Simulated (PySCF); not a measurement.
# Run report: C3H7F3Si2, NMR shielding calculation

C3H7F3Si2, computed with GIAO PBE0/pcSseg-1 NMR shielding, non-relativistic, gas phase (PySCF 2.14.0).

The geometry comes from this level: GFN2-xTB. Figures and captions count atoms from 1; the log counts them from 0 in places.

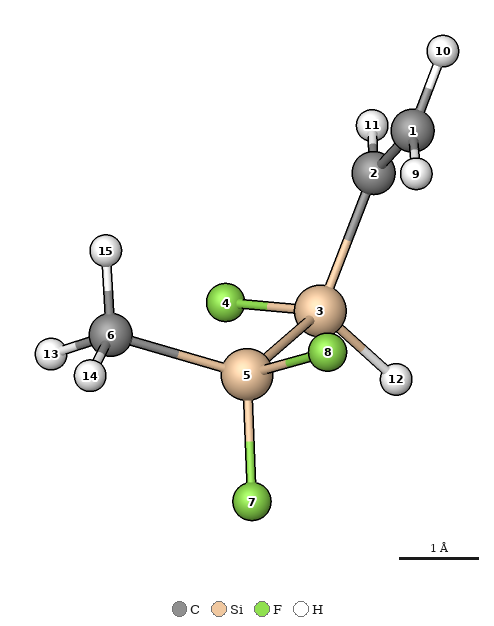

The input geometry (ball-and-stick view, seen at a tilt; atoms are numbered from 1 in the order of the input). Bond lengths as drawn: C–C 1.33 Å, C–H 1.08 to 1.09 Å, C–Si 1.88 to 1.89 Å, F–Si 1.61 to 1.62 Å, H–Si 1.46 Å and Si–Si 2.29 Å.

Input:
```
{"job": {"xc": "PBE0", "basis": "pcSseg-1", "kind": "nmr", "pop": false}, "charge": 0, "multiplicity": 1}
C      2.496031     0.432907     0.309203
C      2.006127     0.073483    -0.868697
Si     0.430739    -0.921325    -1.137325
F     -0.191134    -0.356452    -2.526745
Si    -1.156466    -0.590533     0.478193
C     -2.259361     0.945974     0.517626
F     -2.119940    -1.878396     0.574374
F     -0.449969    -0.716111     1.924066
H      2.004698     0.175807     1.233745
H      3.410613     0.997571     0.407704
H      2.548689     0.363139    -1.761543
H      0.748140    -2.309427    -1.480400
H     -2.834699     1.046231    -0.398269
H     -2.962502     0.890953     1.346255
H     -1.675380     1.854168     0.638795
```

The first line tells a small driver script what to run in PySCF; the rest is the geometry in Å.

Machine: 1 CPU thread, shared host.

Launched with:
```bash
OMP_NUM_THREADS=1 python <driver script> task.json out
```

Output:
```
coarse grid: 14104 points
cycle   1  E = -996.2669816106  dE =  6.443e-01  |g| = 9.540e-01  |ddm| = 3.496e+00
cycle   2  E = -996.0933118419  dE =  1.737e-01  |g| = 1.450e+00  |ddm| = 1.727e+00
cycle   3  E = -996.4244305787  dE = -3.311e-01  |g| = 9.136e-02  |ddm| = 1.089e+00
cycle   4  E = -996.4260065982  dE = -1.576e-03  |g| = 3.707e-02  |ddm| = 9.668e-02
cycle   5  E = -996.4263165377  dE = -3.099e-04  |g| = 8.059e-03  |ddm| = 3.408e-02
cycle   6  E = -996.4263291485  dE = -1.261e-05  |g| = 3.304e-03  |ddm| = 7.818e-03
cycle   7  E = -996.4263319343  dE = -2.786e-06  |g| = 5.120e-04  |ddm| = 2.964e-03
final grid: 129896 points
cycle   8  E = -996.4874064962  dE = -3.704e-05  |g| = 6.700e-03  |ddm| = 1.827e-02
cycle   9  E = -996.4874029094  dE =  3.587e-06  |g| = 7.560e-03  |ddm| = 1.097e-02
cycle  10  E = -996.4874178692  dE = -1.496e-05  |g| = 5.790e-04  |ddm| = 6.228e-03
cycle  11  E = -996.4874179229  dE = -5.365e-08  |g| = 3.189e-04  |ddm| = 7.091e-04
cycle  12  E = -996.4874179477  dE = -2.478e-08  |g| = 5.662e-05  |ddm| = 2.589e-04
cycle  13  E = -996.4874179483  dE = -6.294e-10  |g| = 2.220e-05  |ddm| = 5.610e-05
```

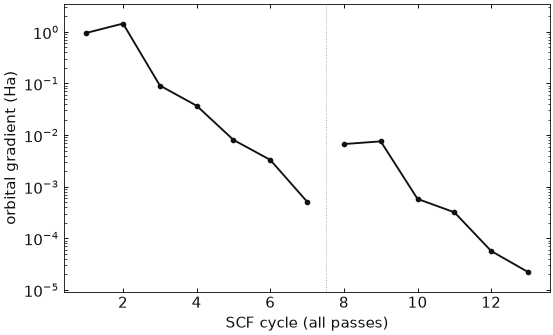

Convergence of the self-consistent field: orbital gradient against the SCF cycle. The dotted line marks the change from a coarse to the final integration grid. The first 7 cycles use a coarse grid, the final grid takes over at cycle 8, and the field converges after 13 cycles in all.

```
converged SCF energy = -996.4874179483

GIAO shielding tensors (ppm)
atom      isotropic    diamagn.    paramagn.     s11        s22        s33       span
  0 C       41.221     256.404    -215.184    -85.110     37.270    171.502    256.612
  1 C       44.384     263.544    -219.161    -69.835     38.696    164.289    234.124
  2 Si     346.378     879.988    -533.611    299.692    322.308    417.133    117.440
  3 F      408.129     470.341     -62.211    368.709    396.031    459.649     90.940
  4 Si     327.592     878.037    -550.444    275.014    310.715    397.048    122.033
  5 C      183.879     257.480     -73.601    175.525    178.242    197.870     22.345
  6 F      317.663     467.984    -150.321    230.480    343.017    379.493    149.013
  7 F      320.620     472.973    -152.353    238.335    338.184    385.341    147.006
  8 H       25.335      33.602      -8.268     22.329     24.621     29.053      6.724
  9 H       25.151      28.788      -3.638     22.304     24.845     28.303      5.998
 10 H       25.078      29.931      -4.853     23.154     24.941     27.139      3.984
 11 H       25.995      28.871      -2.876     23.322     24.460     30.202      6.881
 12 H       31.201      30.697       0.504     27.201     28.658     37.743     10.542
 13 H       30.866      28.579       2.287     26.640     28.007     37.953     11.313
 14 H       31.365      33.393      -2.028     27.313     29.092     37.690     10.377
```

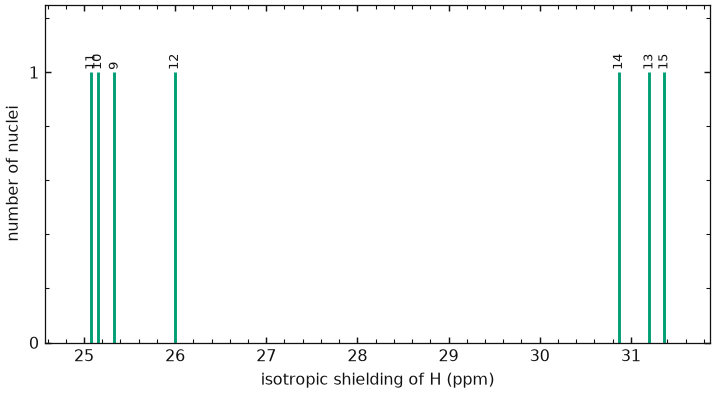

Isotropic shieldings of the hydrogen nuclei in this fixed geometry, labelled by atom number; shielding grows to the right, so chemical shift grows to the left. The least shielded is H11 (25.1 ppm), the most shielded H15 (31.4 ppm).

Summary:

- outcome: converged
- total energy: −996.487418 hartree
- HOMO: −8.28 eV
- LUMO: −1.18 eV
- dipole moment: 2.16 D
- isotropic shielding, C: 41.2 to 183.9 ppm
- isotropic shielding, Si: 327.6 to 346.4 ppm
- isotropic shielding, F: 317.7 to 408.1 ppm
- isotropic shielding, H: 25.1 to 31.4 ppm
- wall time: 25 s
- peak memory: 0.86 GiB

Hardware used: one thread of Intel Xeon at 2.8 GHz. The machine was shared with other jobs.
